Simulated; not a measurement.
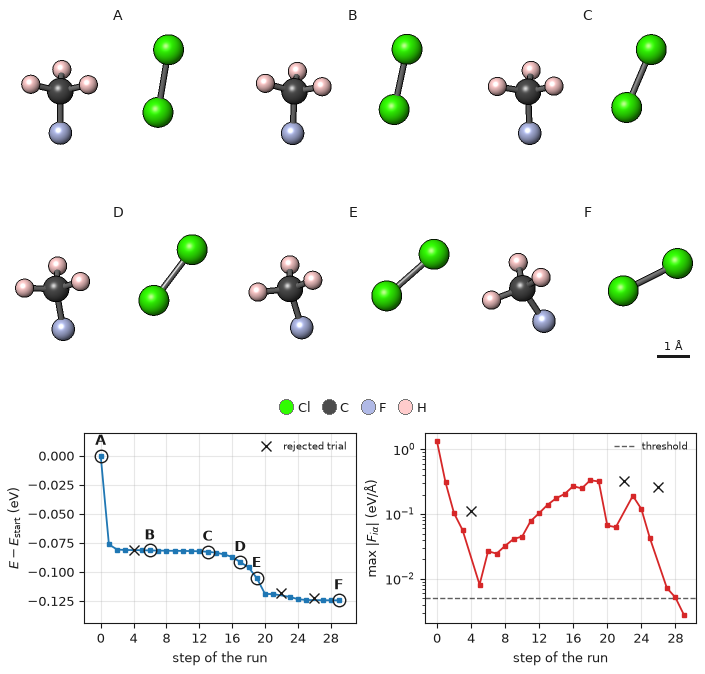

Frames of a relaxation of CH₃Cl₂F, marked on the history of the run. A ball-and-stick model, seen at a tilt.

Method: RKS PBE0-D4/def2-TZVP. Set-up: force threshold 0.005 eV/Å; at most 200 steps.

### What happens along the run?

The largest move after the best rigid fit is that of a Cl atom, 1.54 Å. By element the largest moves are Cl 1.54 Å, H 0.67 Å, F 0.52 Å, C 0.27 Å. Among the contacts that change: Cl–Cl 2.056 → 1.987 Å, C–H 1.112 → 1.092 Å, C–F 1.377 → 1.382 Å. Over 26 accepted moves (29 points after the start) the energy falls by 0.124 eV. The largest force component goes from 1.3 to 0.0028 eV/Å. The line search rejected the trial steps at points 4, 22, 26 of the run, counted from 0. From step 0 to 6: a Cl atom moves most (0.13 Å), energy −0.081 eV. From step 6 to 13: a Cl atom moves most (0.34 Å), energy −0.001 eV. From step 13 to 17: a Cl atom moves most (0.40 Å), energy −0.009 eV. From step 17 to 19: a Cl atom moves most (0.29 Å), energy −0.014 eV. From step 19 to 29: a Cl atom moves most (0.42 Å), energy −0.019 eV.

Limits of the set-up: the start holds two separate molecules, 3.3 Å apart at their closest, whose relative position is a soft coordinate.

Run time: the PBE0-D4/def2-TZVP relaxation behind this (7 atoms in its input) took 18 s of wall time on 4 threads of AMD EPYC 9R45. The command was `dft run in.yaml --threads 4 --pin off --events-out ev --progress --plain --max-ram 9574MiB`. The host was shared with other jobs. The program was a development build.
